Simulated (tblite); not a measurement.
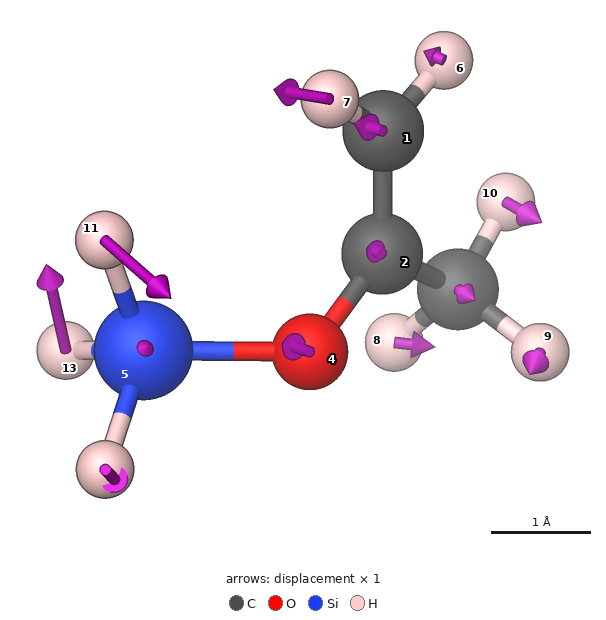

A relaxation of C$_{3}$H$_{8}$OSi. The starting structure is drawn; purple arrows show the displacements, at their true length. The two geometries are superimposed by the best rigid fit.

The picture is a ball-and-stick view, seen at a tilt.

Level of theory: GFN2-xTB geometry optimisation, gas phase (tblite 0.8.0). 

Atoms of which element are displaced furthest, and by how much?

Answer. Hydrogen: up to 1.18 Å, against 0.56 Å for oxygen.

What happened in the run?

Answer. The largest move after the best rigid fit is that of an H atom, 1.18 Å. Largest moves by element: H 1.18 Å, O 0.56 Å, C 0.45 Å, Si 0.17 Å. Among the contacts that change: O–Si 1.716 → 1.624 Å, C–O 1.395 → 1.353 Å, C–H 1.130 → 1.089 Å, H–Si 1.491 → 1.455 Å. Among the angles between lasting bonds that change: O–Si–H 109.2° → 98.9°, C–O–Si 125.7° → 134.3°, H–Si–H 105.3° → 113.1°. Among other motions, groups turn about C–O by about 60°. After 135 geometry steps the energy has fallen by 11.2 kcal/mol.

Time and hardware: the GFN2-xTB geometry optimisation behind this (13 atoms in its input) took 2.5 s on one thread of Intel Xeon at 2.5 GHz, with a peak memory of 0.18 GiB. The host was shared with other jobs.
